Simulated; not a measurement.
# CH₆AlCl₂NO: what the fields show

Input

```
crystal:
  periodic: [false, false, false]
  atoms:
    - { symbol: Al, position_ang: [-0.374352, 0.691633, 1.420403] }
    - { symbol: "N", position_ang: [0.667954, -0.474724, 0.401177] }
    - { symbol: C, position_ang: [0.143886, -1.61672, -0.336106] }
    - { symbol: Cl, position_ang: [-2.516654, 0.429652, 1.221714] }
    - { symbol: Cl, position_ang: [0.536022, 2.022492, 2.860226] }
    - { symbol: H, position_ang: [0.527962, 1.211145, -1.180197] }
    - { symbol: O, position_ang: [0.088124, 2.073073, -1.373151] }
    - { symbol: H, position_ang: [1.68526, -0.468337, 0.533712] }
    - { symbol: H, position_ang: [-0.950629, -1.508045, -0.46304] }
    - { symbol: H, position_ang: [0.593324, -1.692391, -1.347363] }
    - { symbol: H, position_ang: [0.317059, -2.581298, 0.18382] }
    - { symbol: H, position_ang: [-0.717956, 1.91372, -1.921095] }
basis:
  gaussian: { orbitals: "6-31G" }
hamiltonian:
  xc: lda
relax:
  f_tol: 0.03
  max_steps: 50
output:
  orbitals: {}
```

Launched as:

```sh
dft run input.yaml --threads 2 --pin off --max-ram 3072MiB --backend cpu --events-out ev --progress --plain --runs-dir out
```

The fields are those of the run's last geometry, not of the input's.

The calculation used RKS LDA/6-31G.

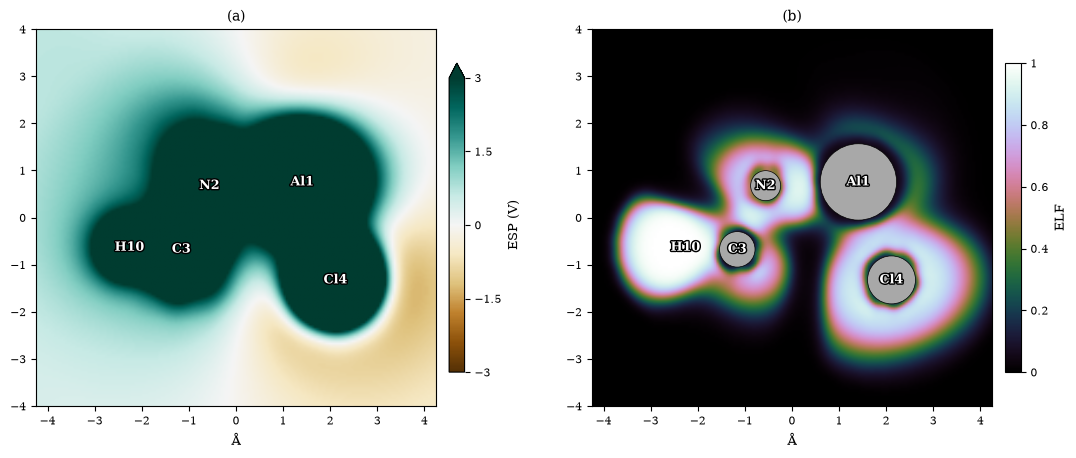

Figure 1. (a) molecular electrostatic potential; (b) electron localisation function on the plane of atoms N2, Al1 and Cl4. Grey discs cover the atomic cores in the ELF map.

Interpret the plot.

Atoms in the plane: Al, N, C, Cl and H. C–N (1.48 Å): the ELF peaks at about 0.90 between the atoms: a covalent bond. Al–N (1.97 Å): the ELF peaks at about 0.95 in the valence shell of N, 0.7 Å from its nucleus, and is about 0.65 at the midpoint. Al–Cl (2.20 Å): the ELF peaks at about 0.85 in the valence shell of Cl, 0.9 Å from its nucleus, and is about 0.75 at the midpoint. C–H (1.10 Å): the ELF climbs to about 1 towards the hydrogen, as it does in any bond to H: a covalent bond by its length. The ELF also peaks beside Cl4, away from the bonds: lone-pair regions. In this plane, outside the dense part of the molecule, the potential is most negative (−1.3 V) near Cl4.

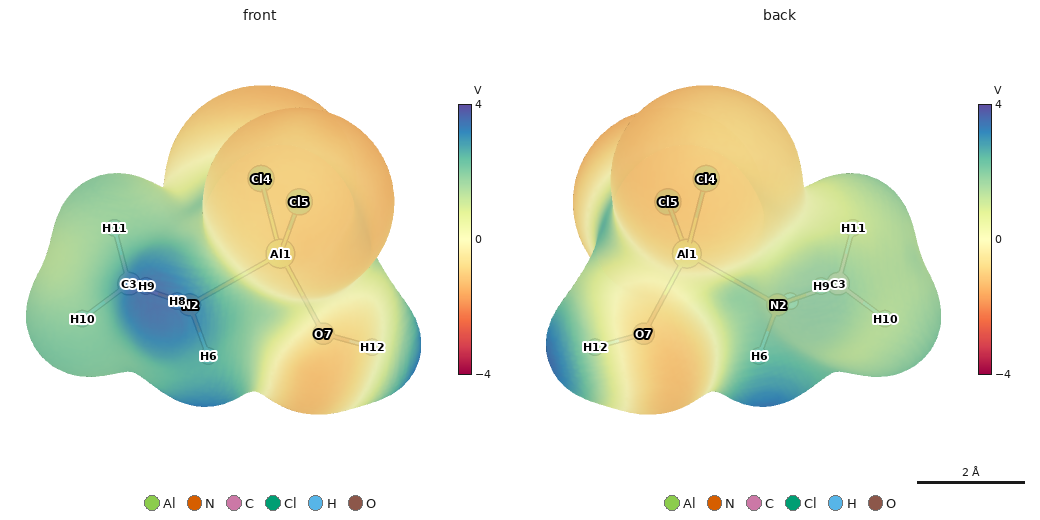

Figure 2. The electrostatic potential painted on the density surface at 0.004 e/bohr³, seen from the front and from behind; the colour scale runs from red (negative) to blue (positive).

Describe the electrostatic potential map.

The most negative region (about −1.4 V, or −32 kcal/mol for a unit charge) lies over Cl4 and Cl5, the most positive (about +3.5 V, or +81 kcal/mol for a unit charge) over H8 and H12.

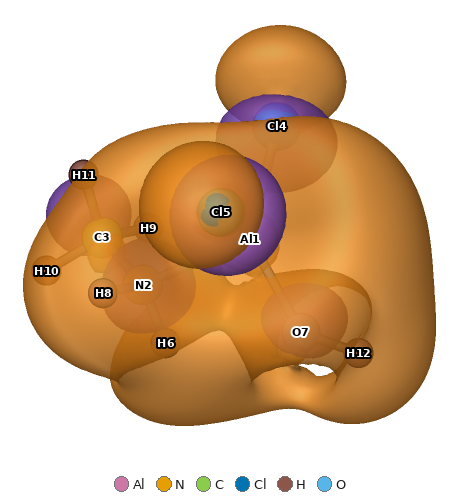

Figure 3. One frontier orbital at ±0.06 Å⁻³ᐟ² (orange and purple are the two phases), seen at a tilt.

Which orbital is it: HOMO or LUMO?

The LUMO, at −1.17 eV. By Hirshfeld shares it lies mainly on Al1 (about 35 %), Cl4 (about 15 %), Cl5 (about 15 %), O7 (about 10 %) and N2 (about 5 %).

Time and hardware: the LDA/6-31G relaxation behind this (12 atoms in its input) needed 21 s on 2 threads of AMD EPYC 9R45 (Zen 5), with a peak memory of 0.2 GiB. The host was shared, so the time is rough. The program was a development build.
